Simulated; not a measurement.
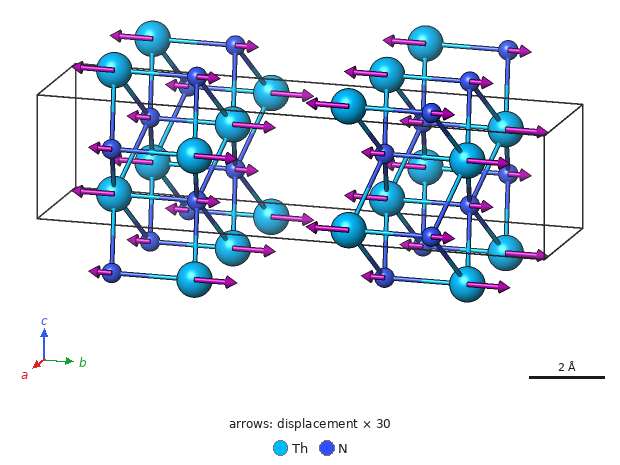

A relaxation of solid ThN (built on the CrB type) (coarse preliminary run). The starting structure is drawn; purple arrows show the displacements (the part carried along by the change of the cell is left out), 30 times their true length.

A ball-and-stick model of the conventional cell (2 times the calculation's cell), seen slightly off an axis. Lengths and directions refer to the drawn axes.

Case: volume 21.225 Å^3/atom.

These are results of an electronic-structure code, DFT PBE, scalar-relativistic, plane waves, PAW, not measurements. Set-up: plane-wave cutoff 420 eV; k-point mesh 6 × 6 × 6; occupations gaussian; smearing width 0.05 eV; no spin polarisation; cell relaxed at fixed volume; force threshold 0.04 eV/Å; at most 40 steps.

> Which element moves most?

Thorium: up to 0.041 Å, against 0.022 Å for nitrogen.

> Describe the change and its energy.

The largest moves relative to the cell, 0.041 Å, are those of Th atoms. By element the largest moves are Th 0.041 Å, N 0.022 Å. The drawn cell changes at constant volume: a 3.446 → 3.474 Å (+0.8 %), b 14.301 → 14.056 Å (−1.7 %), c 3.446 → 3.477 Å (+0.9 %). Among the contacts that change: Th–Th 3.446 → 3.477 Å, N–Th 2.334 → 2.357 Å, N–Th 2.481 → 2.504 Å. The space group stays Cmcm (No. 63). Over 3 accepted moves (5 points after the start) the energy falls by 31.7 meV per cell of the calculation. The largest force component goes from 0.66 to 0.015 eV/Å. The pressure goes from 3.13 to −0.18 GPa. The line search rejected the trial step at point 1 of the run. The SCF was repeated once at an unchanged geometry on a basis and grid sized afresh for the cell, which shifted the energy by less than 0.05 meV per cell of the calculation at most. The run took 27 s on 2 threads of Arm Neoverse V1, with other jobs on the host, peak memory 0.41 GiB.
